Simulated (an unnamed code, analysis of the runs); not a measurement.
# Scatterers in a linear Rh chain, part 6 of 7

Which defect blocks the current most, and in which spin?

unnamed code; DFT PBE, plane waves, PAW; relaxation of a chain's period (the session's first sound run).

So far, conductance of the junction (G₀): step 5 (transmission between the leads, 14 atoms, defect SS set into the chain) 2.35; step 8 (the open system, 12 atoms, defect one Rh replaced by Ba) 1.27.

### 9. Landauer integrals, 12 atoms

This step: Landauer integrals over the computed T(E), interpolated linearly between its energies (analysis of the runs above).

Numbers from this step:

```yaml
conductance_at_300_k_interpolated_from_t_e: 1.266 G₀
thermopower_at_300_k: -4.032 μV/K
lorenz_number_over_l0: 1.016
spin_polarisation_of_the_transmission: -18.51 %
```

T(E) held rigid; rough near sharp steps of T(E). The conductance at 300 K by shift of the leads' level:

```csv
shift of the leads' level (eV),conductance at 300 K (G₀)
-1.6,1.06
-1.4,1.25
-1.2,1.35
-1.0,1.36
-0.8,1.34
-0.6,1.29
-0.4,1.29
-0.2,1.27
0.0,1.27
0.2,1.19
0.4,1.18
0.6,1.14
0.8,1.05
1.0,0.992
1.2,0.924
1.4,0.927
1.6,0.948
```

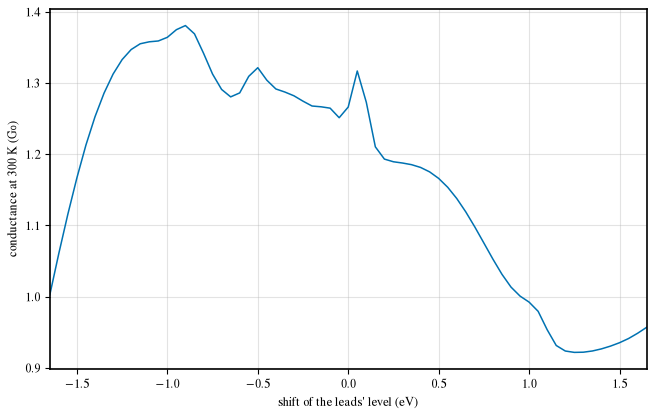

Conductance at 300 K, plotted against shift of the leads' level.

T(E) held rigid; rough near sharp steps of T(E). Thermopower at 300 K against shift of the leads' level:

```csv
shift of the leads' level (eV),thermopower at 300 K (μV/K)
-1.6,-7.83
-1.4,-4.25
-1.2,-1.21
-1.0,-0.844
-0.8,3.11
-0.6,-1.59
-0.4,0.834
-0.2,0.497
0.0,-4.03
0.2,1.24
0.4,0.627
0.6,2.23
0.8,3.05
1.0,1.52
1.2,0.748
1.4,-0.542
1.6,-1.22
```

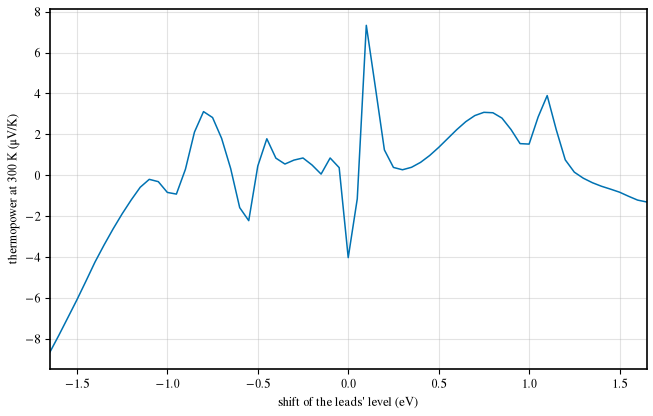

Thermopower at 300 K, plotted against shift of the leads' level.

The two levels move by half the bias each and T(E) is held rigid. Current from the zero-bias T(E) against bias:

```csv
bias (V),current from the zero-bias T(E) (μA)
0.000,0
0.100,9.87
0.200,19.8
0.300,29.5
0.400,39.0
0.500,48.6
0.600,58.1
0.700,67.7
0.800,77.3
0.900,86.9
1.000,96.5
1.100,106
1.200,116
1.300,125
1.400,134
1.500,143
1.600,153
1.700,162
1.800,171
1.900,180
2.000,190
```

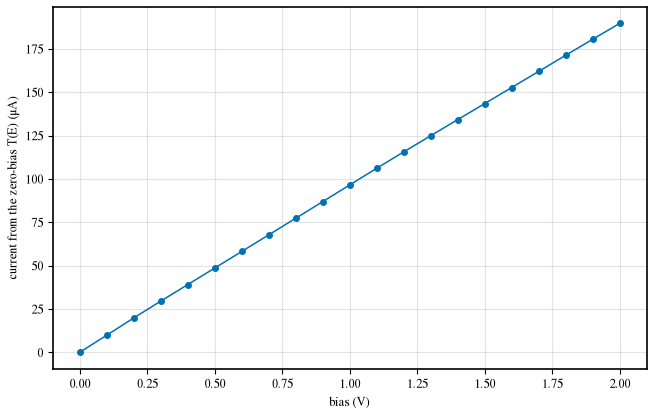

Current from the zero-bias T(E) against bias.

The thermopower is -4.03 μV/K. The Lorenz ratio is 1.02, where the Wiedemann-Franz law gives 1. Moving the level by up to 0.1 eV either way gives -4.0 to 7.3 μV/K.

### 10. Relaxation of the scattering region, 12 atoms, defect one Rh replaced by Li

This step: DFT PBE, plane waves, PAW; relaxation of a junction in a chain, ends held (unnamed code).

System of this step: linear Rh chain, one Rh replaced by Li. The cell holds 12 atoms: 11 Rh and 1 Li. Its edges and angles: a = 7.500 Å, b = 7.500 Å, c = 26.677 Å, α = 90.0°, β = 90.0°, γ = 90.0°. Regions: held atoms, 7 atoms (7 Rh); free atoms, 5 atoms (4 Rh and 1 Li). Vacuum lies along a and b. The structure's axis is c.

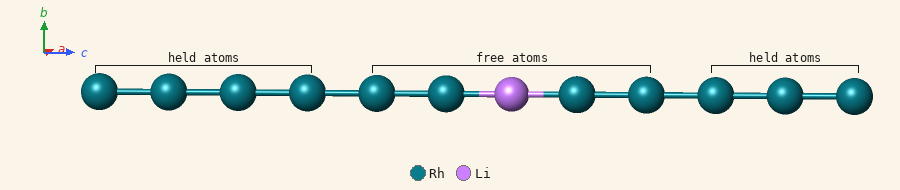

The cell of this step (rhodium blue, lithium purple).

5 atoms at the defect are free to relax, while 7 stay where the perfect chain has them, so that the ends still repeat as a lead.

The input, input.yaml:

```yaml
crystal:
  lattice:
    - [7.5, 0.0, 0.0]
    - [0.0, 7.5, 0.0]
    - [0.0, 0.0, 26.6774921833]
  atoms:
    - { symbol: Rh, position: [0.5, 0.5, 0.0], spin: 0.36 }
    - { symbol: Rh, position: [0.5, 0.5, 0.084120514], spin: 0.36 }
    - { symbol: Rh, position: [0.5, 0.5, 0.168241028], spin: 0.36 }
    - { symbol: Rh, position: [0.5, 0.5, 0.252361541], spin: 0.36 }
    - { symbol: Rh, position: [0.5, 0.5, 0.336482055], spin: 0.36 }
    - { symbol: Rh, position: [0.5, 0.5, 0.420602569], spin: 0.36 }
    - { symbol: Li, position: [0.5, 0.5, 0.5] }
    - { symbol: Rh, position: [0.5, 0.5, 0.579397431], spin: 0.36 }
    - { symbol: Rh, position: [0.5, 0.5, 0.663517945], spin: 0.36 }
    - { symbol: Rh, position: [0.5, 0.5, 0.747638459], spin: 0.36 }
    - { symbol: Rh, position: [0.5, 0.5, 0.831758972], spin: 0.36 }
    - { symbol: Rh, position: [0.5, 0.5, 0.915879486], spin: 0.36 }
magnetization:
  spin_polarized: true
kpoints:
  mp_grid: { grid: [1, 1, 3] }
scf:
  occupations: { method: fermi_dirac, width: 0.05 }
hamiltonian:
  xc: pbe
relax:
  constraints: [{ sites: [0, 1, 2, 3, 9, 10, 11] }]
  f_tol: 0.03
  max_steps: 40
```

Command:

```bash
> dft run input.yaml --threads 4 --pin off --max-ram 8192MiB --backend cpu --events-out ev --progress --plain --runs-dir out
```

Numbers of over 12 decimals in the logs are rounded to 6 here.

The log of the run:

```text
[...]
Crystal: 12 atoms, lattice volume = 1500.609 Å³
Basis set: ecut = 420 eV, 29361 PW (Γ), exchange–correlation on 108×108×360 points (8 copies of the dense FFT grid, shifted against one another)
Bands: 117, of which v1, the nominal top of the filled ones, is band 95 counted from 1 (94 counted from 0)
Symmetry: 16 space group operations
[...]
k-points: 2 of 3
[...]
Starting moments: Σ|m| = 3.96 μB on 11 of 12 sites
[...]
SCF iter  31: F=-70599.024236 eV  HF=-70599.024242 eV  |F-HF|=5.70e-6  |Δ(HF+E_count)|=   5.13e-6  Δρ=1.26e-5 (↑4.14e-6 ↓1.26e-5)  dr2=6.57e-6  dr2_m=5.41e-7  M=5.754 μB ∫|m|=6.315 μB  ethr=5.67e-9  ⟨swp⟩=3.0  Hψ=1553  notcnv=0
SCF 1 converged in 31 iterations: F = -70599.024236 eV  dr2 = 6.57e-6
[...]
relax step   1: F+E_penalty+E_count = -70599.02423637 eV  Δ(F+E_penalty+E_count) = +0.000e0 eV  max|allowed force component| = 1.259e0 eV/Å  Δτ_max = 0.0000 Å  (31 SCF iters, dr2 threshold 2.25e-5 eV, accepted)
[...]
SCF iter  10: F=-70599.273981 eV  HF=-70599.273997 eV  |F-HF|=1.65e-5  |Δ(HF+E_count)|=   1.60e-6  Δρ=2.57e-5 (↑6.67e-6 ↓2.57e-5)  dr2=1.96e-5  dr2_m=2.19e-6  M=5.534 μB ∫|m|=5.934 μB  ethr=2.43e-9  ⟨swp⟩=1.0  Hψ=1360  notcnv=0
SCF 2 converged in 10 iterations: F = -70599.273981 eV  dr2 = 1.96e-5
relax step   2: F+E_penalty+E_count = -70599.27398080 eV  Δ(F+E_penalty+E_count) = -2.497e-1 eV  max|allowed force component| = 7.801e-1 eV/Å  Δτ_max = 0.0849 Å  (10 SCF iters, dr2 threshold 9.91e-5 eV, accepted)
SCF iter   1: F=—  HF=-70599.358635 eV  |F-HF|=—  |Δ(HF+E_count)|=         —  Δρ=3.42e-3 (↑3.42e-3 ↓3.36e-3)  dr2=3.70e-1  dr2_m=3.06e-2  M=5.110 μB ∫|m|=5.475 μB  β_m=0.30  ethr=1.22e-3  ⟨swp⟩=4.8  Hψ=1175  notcnv=0  defer=12
[...]
SCF iter  13: F=-70599.339668 eV  HF=-70599.339673 eV  |F-HF|=4.30e-6  |Δ(HF+E_count)|=   3.46e-6  Δρ=1.08e-5 (↑6.17e-6 ↓1.08e-5)  dr2=5.09e-6  dr2_m=4.49e-7  M=4.546 μB ∫|m|=4.731 μB  ethr=4.64e-9  ⟨swp⟩=1.0  Hψ=1322  notcnv=0
SCF 3 converged in 13 iterations: F = -70599.339668 eV  dr2 = 5.09e-6
relax step   3: F+E_penalty+E_count = -70599.33966837 eV  Δ(F+E_penalty+E_count) = -6.569e-2 eV  max|allowed force component| = 2.350e-1 eV/Å  Δτ_max = 0.0787 Å  (13 SCF iters, dr2 threshold 3.80e-5 eV, accepted)
[...]
relax step   4: F+E_penalty+E_count = -70599.34205584 eV  Δ(F+E_penalty+E_count) = -2.387e-3 eV  max|allowed force component| = 8.109e-2 eV/Å  Δτ_max = 0.0102 Å  (13 SCF iters, dr2 threshold 5.01e-6 eV, accepted)
SCF iter   1: F=—  HF=-70599.343979 eV  |F-HF|=—  |Δ(HF+E_count)|=         —  Δρ=1.53e-4 (↑1.48e-4 ↓1.53e-4)  dr2=2.57e-4  dr2_m=4.96e-6  M=4.167 μB ∫|m|=4.311 μB  β_m=0.65  ethr=2.22e-6  ⟨swp⟩=2.5  Hψ=834  notcnv=0  defer=12
[...]
SCF iter  11: F=-70599.342248 eV  HF=-70599.342248 eV  |F-HF|=5.11e-9  |Δ(HF+E_count)|=   3.77e-9  Δρ=5.99e-7 (↑1.69e-7 ↓5.99e-7)  dr2=6.83e-9  dr2_m=1.23e-9  M=4.178 μB ∫|m|=4.322 μB  ethr=6.56e-12  ⟨swp⟩=1.0  Hψ=1297  notcnv=0
SCF 5 converged in 11 iterations: F = -70599.342248 eV  dr2 = 6.83e-9
relax step   5: F+E_penalty+E_count = -70599.34224847 eV  Δ(F+E_penalty+E_count) = -1.926e-4 eV  max|allowed force component| = 1.457e-3 eV/Å  Δτ_max = 0.0025 Å  (11 SCF iters, accepted)
an SCF from ferrimagnetic starting moments (0.37, 0.36, 0.36, 0.36, 0.36, 0.50, 0.00, 0.50, 0.36, 0.36, 0.36, -0.36 Bohr magnetons, atom by atom) was not made, so that it is not known whether that order lies lower: the deck asks for what bars it, or types moments that do (magnetization.spin_polarized, in the input reference, names some of the keys), or the run goes by scf.lower_state_search: light, the default, which as a rule tries one only behind a close that has lost an order of both signs, or on which an open d or half-filled 4f shell of a PAW file has lost a moment that was set nearer to Hund's than to what is left; [rest of the remark cut]
SCF converged after 11 iterations
Magnetization: 4.1777 μB (97.0889 up, 92.9111 down)
Absolute magnetization: 4.2895 μB (∫|ρ↑−ρ↓|, with the PAW one-centre terms)
[...]
Per-site moments (μB) at R_I (Å): [(0.328518, 0.925701), (0.307039, 0.925701), (0.177848, 0.925701), (0.113348, 0.881695), (0.271049, 0.881695), (0.423598, 0.897768), (0.023254, 0.945666), (0.423598, 0.897768), (0.271049, 0.881695), (0.113348, 0.881695), (0.177848, 0.925701), (0.307039, 0.925701)]
Free energy (F): -70599.342248 eV
[...]
Internal energy: -70599.022914 eV  (E = F + TS)
E sigma→0 (E₀):  -70599.182581 eV
Entropy (-TS):   -0.319334 eV (-26.611 meV/atom)
Fermi energy:    -2.306736 eV
[...]
--- Forces (eV/Å), atoms counted from 1 ---
  atom   1  Rh     0.00000000     0.00000000     0.00000000
  atom   2  Rh     0.00000000     0.00000000    -0.76529918
  atom   3  Rh     0.00000000     0.00000000     0.27722951
  atom   4  Rh     0.00000000     0.00000000    -0.64134313
  atom   5  Rh     0.00000000     0.00000000    -0.00085920
  atom   6  Rh     0.00000000     0.00000000    -0.00145686
  atom   7  Li     0.00000000     0.00000000     0.00000000
  atom   8  Rh     0.00000000     0.00000000     0.00145686
  atom   9  Rh     0.00000000     0.00000000     0.00085920
  atom  10  Rh     0.00000000     0.00000000     0.64134313
  atom  11  Rh     0.00000000     0.00000000    -0.27722951
  atom  12  Rh     0.00000000     0.00000000     0.76529918
  max |Σ_I F_I| component: 1.21e-27 eV/Å
--- Relaxed structure (5 steps of the walk, 5 accepted, 0 SCFs on fresh bases) ---
  F+E_penalty+E_count = -70599.34224847 eV   max|allowed force component| = 1.457e-3 eV/Å
  atoms:
    - { symbol: Rh, position: [0.5, 0.5, 0.0] }
    - { symbol: Rh, position: [0.5, 0.5, 0.084120514] }
    - { symbol: Rh, position: [0.5, 0.5, 0.168241028] }
    - { symbol: Rh, position: [0.5, 0.5, 0.252362] }
    - { symbol: Rh, position: [0.5, 0.5, 0.332483] }
    - { symbol: Rh, position: [0.5, 0.5, 0.414065] }
    - { symbol: Li, position: [0.5, 0.5, 0.5] }
    - { symbol: Rh, position: [0.5, 0.5, 0.585935] }
    - { symbol: Rh, position: [0.5, 0.5, 0.667517] }
    - { symbol: Rh, position: [0.5, 0.5, 0.747638459] }
    - { symbol: Rh, position: [0.5, 0.5, 0.831759] }
    - { symbol: Rh, position: [0.5, 0.5, 0.915879486] }
```

The job ended after 1.8 min (4 threads of Intel Xeon Platinum 8259CL at 2.50GHz (Skylake/Cascade Lake), shared host; peak memory 3.1 GiB; 6.8 min of CPU time).

The steps of the relaxation:

```csv
step,energy less that of the first step (eV),largest force component (eV/Å)
1,0.0000,1.2593
2,-0.2497,0.7801
3,-0.3154,0.2350
4,-0.3178,0.0811
5,-0.3180,0.0015
```

The run keeps the 16 symmetry operations that it works with, so distortions that break them were not tested.

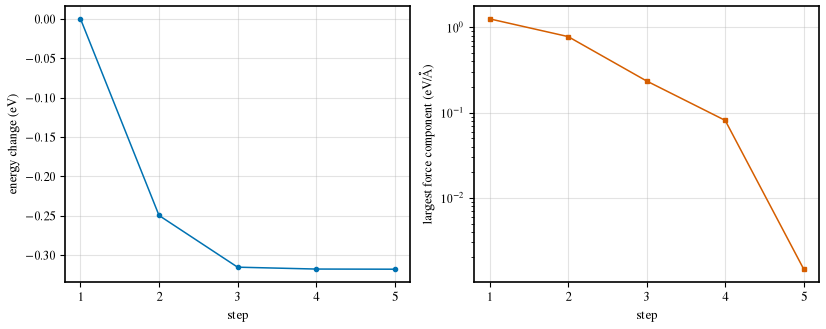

Energy and largest force along the relaxation.

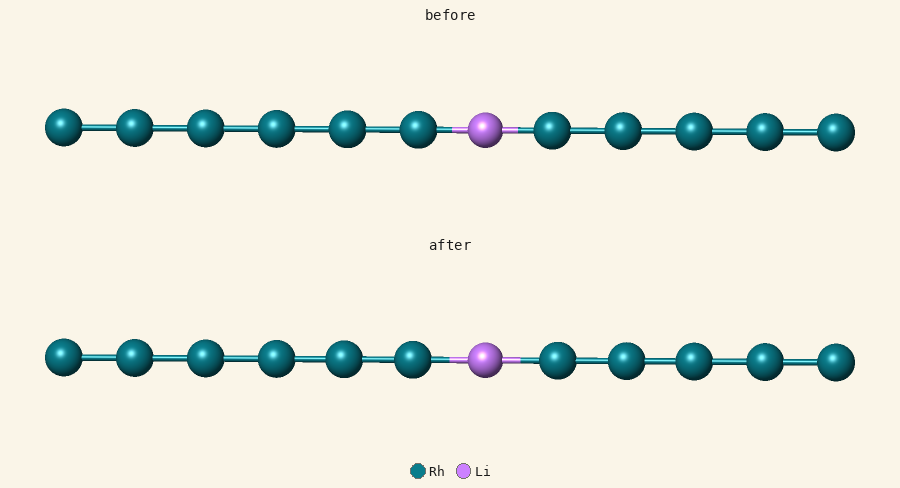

The structure before and after the relaxation, drawn at the same scale.

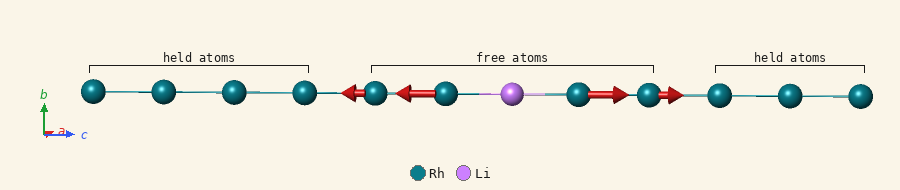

Displacements in the relaxation, exaggerated; the longest in the cell stands for 0.17 Å.

The atoms that moved most (Å):

```csv
atom,dx,dy,dz,length
Rh8,0.000,0.000,0.174,0.174
Rh6,0.000,0.000,-0.174,0.174
Rh9,0.000,0.000,0.107,0.107
Rh5,0.000,0.000,-0.107,0.107
```

This step gave:

* energy at zero smearing: -70599.1826 eV
* total moment: 4.178 μB
* absolute moment: 4.289 μB

Site moment by atom:

```csv
atom,site moment (μB)
Rh1,0.329
Rh2,0.307
Rh3,0.178
Rh4,0.113
Rh5,0.271
Rh6,0.424
Li7,0.023
Rh8,0.424
Rh9,0.271
Rh10,0.113
Rh11,0.178
Rh12,0.307
```

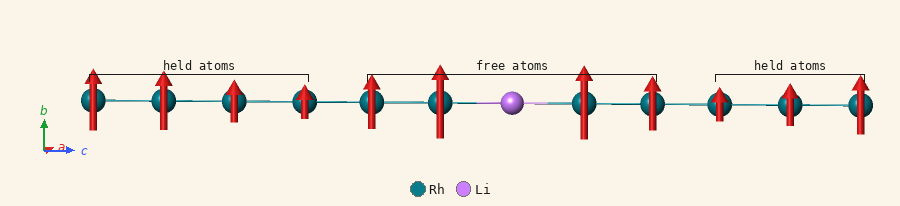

Site moment as arrows, the longest 0.424 μB. Up and down stand for the sign. Arrows give size and sign along the axis of quantisation, drawn up and down the page. Each arrow also spans its atom, so small moments look longer than they are.

The largest force component on a free atom ends at 0.001 eV/Å, under the limit of 0.03. Li ends nearest to Rh at 2.29 Å and Rh at 2.29 Å.

(Part 6 of 7 ends here.)

[Logs are printed without paths, hosts, clocks, repeated set-up lines and the standing remarks that a program may print on its own settings, such as how far it seeks lower states.]

[Hosts, paths, dates, database ids (printed as entryN), source tags and the programs' standing remarks are cut or masked in the printed files.]
